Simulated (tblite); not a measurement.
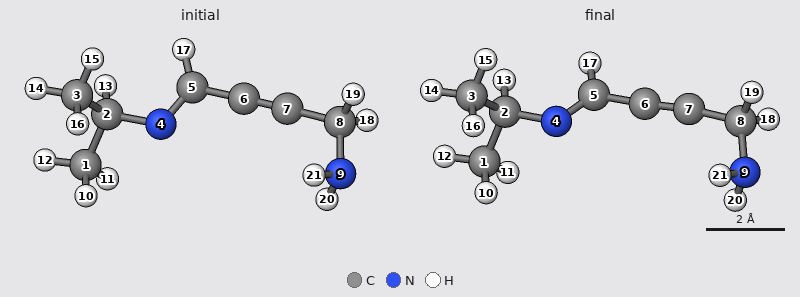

The structure of C₇H₁₂N₂ before (left) and after (right) a relaxation, at one scale.

A ball-and-stick model, seen at a tilt.

These are results of GFN2-xTB geometry optimisation, gas phase in tblite, not measurements. 

**Summarise the run.**

The largest move after the best rigid fit is that of H17, 0.52 Å. By element the largest moves are H 0.52 Å, C 0.21 Å, N 0.18 Å. Among the contacts that change: C2–N4 1.472 → 1.432 Å, C2–C3 1.509 → 1.530 Å, C2–H13 1.089 → 1.108 Å, C1–H12 1.106 → 1.087 Å. Among the angles between lasting bonds that change: N4–C5–C6 112.7° → 121.4°, C2–N4–C5 114.5° → 120.5°, C6–C7–C8 178.7° → 173.3°. Groups turn about C2–N4 by about 20°. After 72 geometry steps the energy has fallen by 4.93 kcal/mol. The run took 0.52 s on 1 thread of Arm Neoverse V1, with other jobs on the host.
